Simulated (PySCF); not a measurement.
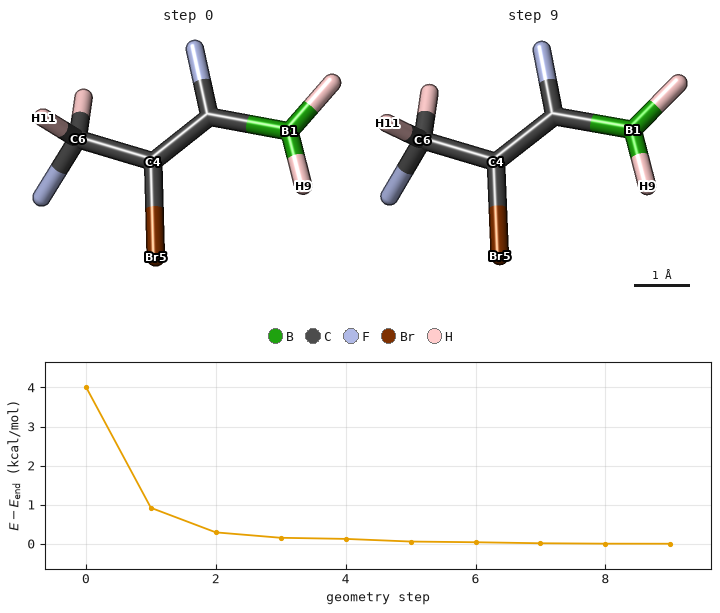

First and last geometry of a relaxation of C3H4BBrF2, with the history of the run. The picture is a stick view, seen at a tilt.

The start comes from GFN2-xTB. Its atoms were then displaced at random by about 0.01 Å.

All numbers below come from PBE0-D3(BJ)/def2-SVP geometry optimisation, gas phase (PySCF 2.14.0, density-fitted response routines). 

What do the curves and the structures tell?

It converged. The largest move after the best rigid fit is that of an H atom, 0.14 Å. By element the largest moves are H 0.14 Å, F 0.14 Å, Br 0.07 Å, B 0.05 Å, C 0.04 Å. Among the contacts that change: B–H 1.136 → 1.201 Å, C–C 1.316 → 1.358 Å, C–C 1.537 → 1.499 Å, B–C 1.569 → 1.539 Å. Bond angles that change, for instance: H–B–H 123.7° → 121.3°, C–B–H 116.2° → 118.4°, F–C–H 106.8° → 108.9°. Over 9 geometry steps the energy falls by 4.02 kcal/mol. Cost: 84 s on 1 thread of Arm Neoverse V2, on a shared host.
